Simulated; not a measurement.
**Geometry relaxation of C₂H₈AlN (part 2 of 2)**

C₂H₈AlN; RKS PBE0-D4/def2-TZVP. The geometry is a transition state displaced along its imaginary mode. The reaction was set up to form N2–H4 and to break Al1–N2 and Al1–H4 (atoms counted from 1 in the order of the input); sticks are drawn by distance alone.

Geometry of the input (Å):
```
Al -1.4305  -0.1363  -0.3370
N  -0.3248  -0.4409  1.0513
C  1.0982  -0.3603  1.2023
H  -1.3834  -1.7124  0.2506
C  -0.5703  0.9495  -1.7453
H  -0.7970  -0.7542  1.8951
H  1.5456  -0.1736  0.2255
H  1.3715  0.4614  1.8661
H  1.5346  -1.2831  1.5978
H  -0.1206  1.8276  -1.2780
H  0.2483  0.3397  -2.1444
H  -1.1717  1.2826  -2.5840
```

### Trajectory as extended XYZ, continued
```
12
Properties=species:S:1:pos:R:3:forces:R:3 step=5 energy=-10285.87125
Al   -1.2161   -0.2647   -0.3175    0.4853  -0.6390   0.3109
N    -0.2288   -0.3582    1.1696   -0.7488  -0.1927   0.0398
C     1.1940   -0.2677    1.3151    0.2499  -0.0886   0.0154
H    -2.0206   -1.6417   -0.1512   -0.6338   0.4170  -0.4608
C    -0.6083    0.8943   -1.7789    0.0780  -0.0389   0.2322
H    -0.6876   -0.9022    1.9067    0.5058   0.2952  -0.3693
H     1.6512   -0.0580    0.3395    0.0411   0.1376   0.1678
H     1.5179    0.5049    2.0195    0.1269   0.0490   0.0693
H     1.6127   -1.2327    1.6383    0.0721   0.1819   0.0451
H    -0.1426    1.7784   -1.3217   -0.0795  -0.0789  -0.1113
H     0.2069    0.3213   -2.2448   -0.0475   0.0863  -0.0807
H    -1.2786    1.2262   -2.5747   -0.0496  -0.1289   0.1417
12
Properties=species:S:1:pos:R:3:forces:R:3 step=6 energy=-10286.08948
Al   -1.1675   -0.3340   -0.3270    0.1451  -0.0936   0.0711
N    -0.2121   -0.3737    1.1716   -0.3963  -0.1956  -0.1068
C     1.2117   -0.2550    1.3300    0.2570  -0.1107  -0.0149
H    -2.1706   -1.5576   -0.2427   -0.4225   0.1986  -0.2582
C    -0.6060    0.8696   -1.7670    0.2252  -0.0991   0.1354
H    -0.6586   -0.9153    1.9048    0.3171   0.1121  -0.0344
H     1.6772   -0.0324    0.3610   -0.0037   0.1158   0.1527
H     1.5244    0.5223    2.0369   -0.0007   0.0260   0.0449
H     1.6477   -1.2101    1.6570    0.0707   0.1548   0.0390
H    -0.1525    1.7631   -1.3168   -0.0835  -0.0886  -0.0740
H     0.2142    0.3318   -2.2676   -0.0637   0.1252  -0.0937
H    -1.3078    1.1914   -2.5401   -0.0447  -0.1448   0.1388
12
Properties=species:S:1:pos:R:3:forces:R:3 step=7 energy=-10286.22220
Al   -1.1853   -0.3279   -0.3289    0.2176  -0.2290   0.2154
N    -0.1903   -0.4488    1.1408   -0.0796  -0.1408  -0.0481
C     1.2261   -0.2393    1.3428    0.0862  -0.0604  -0.0908
H    -2.3252   -1.4307   -0.2451   -0.2698   0.2328  -0.1758
C    -0.5820    0.8403   -1.7682    0.1714  -0.0148  -0.0225
H    -0.6079   -1.0066    1.8766    0.1819   0.0902  -0.0259
H     1.6991    0.0581    0.3982   -0.0611   0.0859   0.1450
H     1.4722    0.5265    2.0930   -0.0939  -0.0548  -0.0401
H     1.7186   -1.1752    1.6419    0.0335   0.1280   0.0425
H    -0.1335    1.7452   -1.3385   -0.0838  -0.0625  -0.0681
H     0.2299    0.3182   -2.2976   -0.1163   0.0866  -0.0148
H    -1.3217    1.1402   -2.5152    0.0139  -0.0612   0.0832
12
Properties=species:S:1:pos:R:3:forces:R:3 step=8 energy=-10286.31588
Al   -1.1630   -0.3663   -0.3327   -0.1625  -0.1231   0.0465
N    -0.1608   -0.5232    1.1182    0.1313  -0.1163   0.1110
C     1.2416   -0.2353    1.3492   -0.0418  -0.0129  -0.0567
H    -2.4658   -1.3009   -0.2815    0.0666   0.2405  -0.0709
C    -0.5650    0.8136   -1.7642    0.1220  -0.0288  -0.0908
H    -0.5669   -1.0499    1.8802    0.0923   0.0251  -0.0080
H     1.7105    0.1108    0.4210   -0.0538   0.0334   0.0998
H     1.4187    0.5376    2.1137   -0.0901  -0.1062  -0.0769
H     1.7835   -1.1412    1.6542    0.0222   0.1203   0.0071
H    -0.1395    1.7320   -1.3447   -0.0299  -0.0345  -0.0192
H     0.2423    0.3252   -2.3268   -0.0610   0.0590  -0.0064
H    -1.3355    1.0977   -2.4864    0.0048  -0.0564   0.0644
12
Properties=species:S:1:pos:R:3:forces:R:3 step=9 energy=-10286.36666
Al   -1.1688   -0.3511   -0.3101   -0.0608  -0.1052   0.0017
N    -0.1341   -0.6181    1.1049    0.0117  -0.0223  -0.0678
C     1.2367   -0.2247    1.3495   -0.0143  -0.0177  -0.0314
H    -2.5610   -1.1265   -0.2583    0.0355   0.0957  -0.0099
C    -0.5409    0.7826   -1.7694    0.0586   0.0046   0.0050
H    -0.5121   -1.1679    1.8625    0.0332   0.0051   0.0283
H     1.6678    0.2170    0.4454   -0.0403   0.0111   0.0559
H     1.3299    0.5192    2.1521    0.0116  -0.0375  -0.0081
H     1.8668   -1.0847    1.6127   -0.0121   0.0702   0.0011
H    -0.1164    1.7088   -1.3686   -0.0026   0.0174  -0.0389
H     0.2570    0.2931   -2.3390   -0.0097  -0.0025   0.0139
H    -1.3250    1.0524   -2.4818   -0.0108  -0.0190   0.0503
12
Properties=species:S:1:pos:R:3:forces:R:3 step=10 energy=-10286.37528
Al   -1.1783   -0.3526   -0.3043    0.1026   0.0779   0.0494
N    -0.1235   -0.6701    1.0839    0.0186  -0.0519   0.2147
C     1.2237   -0.2177    1.3482    0.0431   0.0648  -0.1476
H    -2.6227   -1.0033   -0.2268   -0.0132  -0.0139  -0.0265
C    -0.5124    0.7624   -1.7643   -0.0111  -0.0074   0.0235
H    -0.4711   -1.2274    1.8512   -0.0797  -0.0087  -0.0517
H     1.6015    0.3236    0.4785    0.0543   0.0465  -0.0105
H     1.2960    0.4625    2.2067   -0.0793  -0.0086   0.0009
H     1.9163   -1.0459    1.5323    0.0124  -0.0609  -0.0045
H    -0.1055    1.7164   -1.4120   -0.0274  -0.0495   0.0268
H     0.2887    0.2651   -2.3206   -0.0108  -0.0135  -0.0051
H    -1.3124    0.9871   -2.4726   -0.0095   0.0251  -0.0695
12
Properties=species:S:1:pos:R:3:forces:R:3 step=11 energy=-10286.37964
Al   -1.1753   -0.3445   -0.2934   -0.0059   0.0004  -0.0121
N    -0.1296   -0.6633    1.1001    0.0225   0.0152  -0.0111
C     1.2237   -0.2128    1.3404   -0.0047  -0.0206   0.0710
H    -2.6178   -1.0032   -0.2364   -0.0164  -0.0076   0.0021
C    -0.5123    0.7551   -1.7629   -0.0057  -0.0002  -0.0308
H    -0.4813   -1.2260    1.8608    0.0113   0.0062  -0.0002
H     1.5873    0.3610    0.4848   -0.0135   0.0017  -0.0183
H     1.2995    0.4390    2.2204    0.0013  -0.0083  -0.0125
H     1.9210   -1.0468    1.4890   -0.0009   0.0098  -0.0154
H    -0.0993    1.7034   -1.4062    0.0091   0.0058   0.0058
H     0.2867    0.2492   -2.3152    0.0024  -0.0017   0.0133
H    -1.3025    0.9889   -2.4815    0.0005  -0.0006   0.0083
12
Properties=species:S:1:pos:R:3:forces:R:3 step=12 energy=-10286.38005
Al   -1.1784   -0.3449   -0.2937    0.0065   0.0059   0.0028
N    -0.1309   -0.6591    1.1008    0.0032   0.0043  -0.0062
C     1.2225   -0.2105    1.3416   -0.0022   0.0042  -0.0082
H    -2.6213   -1.0046   -0.2342   -0.0034  -0.0023  -0.0001
C    -0.5111    0.7524   -1.7640    0.0004  -0.0007  -0.0031
H    -0.4810   -1.2237    1.8605   -0.0021  -0.0046   0.0077
H     1.5759    0.3792    0.4919   -0.0009   0.0007   0.0034
H     1.3033    0.4264    2.2313   -0.0024  -0.0020   0.0022
H     1.9243   -1.0440    1.4677    0.0005  -0.0021  -0.0021
H    -0.0907    1.6972   -1.4057   -0.0011  -0.0014   0.0009
H     0.2861    0.2401   -2.3128   -0.0001  -0.0021   0.0009
H    -1.2986    0.9916   -2.4833    0.0016   0.0002   0.0018
12
Properties=species:S:1:pos:R:3:forces:R:3 step=13 energy=-10286.38014
Al   -1.1808   -0.3422   -0.2916    0.0032  -0.0047  -0.0035
N    -0.1320   -0.6581    1.1015   -0.0038   0.0018  -0.0008
C     1.2209   -0.2077    1.3410    0.0079   0.0037  -0.0054
H    -2.6247   -1.0010   -0.2320    0.0028   0.0024   0.0006
C    -0.5089    0.7490   -1.7643    0.0013  -0.0003   0.0051
H    -0.4796   -1.2262    1.8599   -0.0005  -0.0013   0.0039
H     1.5653    0.3996    0.4997   -0.0012  -0.0056   0.0109
H     1.3039    0.4133    2.2420    0.0008  -0.0071  -0.0082
H     1.9280   -1.0402    1.4469   -0.0067   0.0097   0.0001
H    -0.0830    1.6920   -1.4079   -0.0005   0.0002  -0.0012
H     0.2856    0.2304   -2.3111   -0.0026  -0.0002   0.0009
H    -1.2948    0.9911   -2.4841   -0.0007   0.0013  -0.0023
12
Properties=species:S:1:pos:R:3:forces:R:3 step=14 energy=-10286.38015
Al   -1.1800   -0.3441   -0.2925   -0.0037   0.0050   0.0027
N    -0.1326   -0.6568    1.1023   -0.0037  -0.0015  -0.0047
C     1.2207   -0.2070    1.3411    0.0007  -0.0019  -0.0023
H    -2.6245   -1.0013   -0.2320    0.0031  -0.0012  -0.0009
C    -0.5088    0.7484   -1.7646    0.0014  -0.0016   0.0026
H    -0.4801   -1.2251    1.8606    0.0018   0.0008   0.0019
H     1.5639    0.4032    0.5018   -0.0007  -0.0007   0.0021
H     1.3048    0.4105    2.2439    0.0008   0.0000   0.0002
H     1.9279   -1.0394    1.4431   -0.0001   0.0018   0.0010
H    -0.0806    1.6901   -1.4074   -0.0001  -0.0007  -0.0005
H     0.2841    0.2286   -2.3125    0.0004   0.0008  -0.0027
H    -1.2947    0.9929   -2.4837   -0.0001  -0.0008   0.0005
12
Properties=species:S:1:pos:R:3:forces:R:3 step=15 energy=-10286.38016
Al   -1.1800   -0.3436   -0.2923   -0.0003   0.0002  -0.0005
N    -0.1327   -0.6570    1.1023    0.0004  -0.0001  -0.0004
C     1.2205   -0.2069    1.3413    0.0001   0.0003  -0.0004
H    -2.6235   -1.0027   -0.2332    0.0003  -0.0001  -0.0002
C    -0.5086    0.7485   -1.7645    0.0000  -0.0001   0.0004
H    -0.4799   -1.2250    1.8611   -0.0004   0.0001   0.0002
H     1.5638    0.4031    0.5020   -0.0002   0.0000   0.0002
H     1.3044    0.4109    2.2439    0.0001   0.0001   0.0002
H     1.9279   -1.0391    1.4439    0.0000  -0.0002   0.0002
H    -0.0781    1.6893   -1.4079    0.0003  -0.0002   0.0000
H     0.2821    0.2277   -2.3148    0.0000  -0.0002  -0.0001
H    -1.2956    0.9947   -2.4819   -0.0003   0.0001   0.0005
```

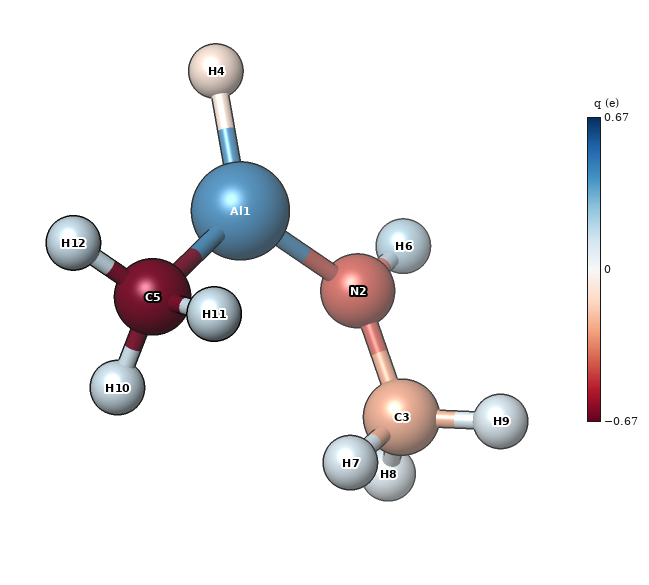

*Mulliken charges, as the colour of each atom (ball-and-stick view, seen at a tilt; atoms are numbered from 1 in the order of the input).*

By element: Al +0.44, N −0.43, C −0.64 to −0.27 and H −0.11 to +0.21 e.

### Key numbers

- outcome: converged
- total energy: −10286.3802 eV
- mean-field energy: −10286.2147 eV
- dispersion energy: −0.1655 eV
- SCF solution under orbital rotations: stable
- largest force (length of the vector) at the end: 0.001 eV/Å
- dipole moment: 0.96 D
- hardware: 4 threads of Arm Neoverse V1, 23 GiB of memory available, shared host
- wall time: 39 s (CPU time 2.4 min)
- peak memory: 0.41 GiB
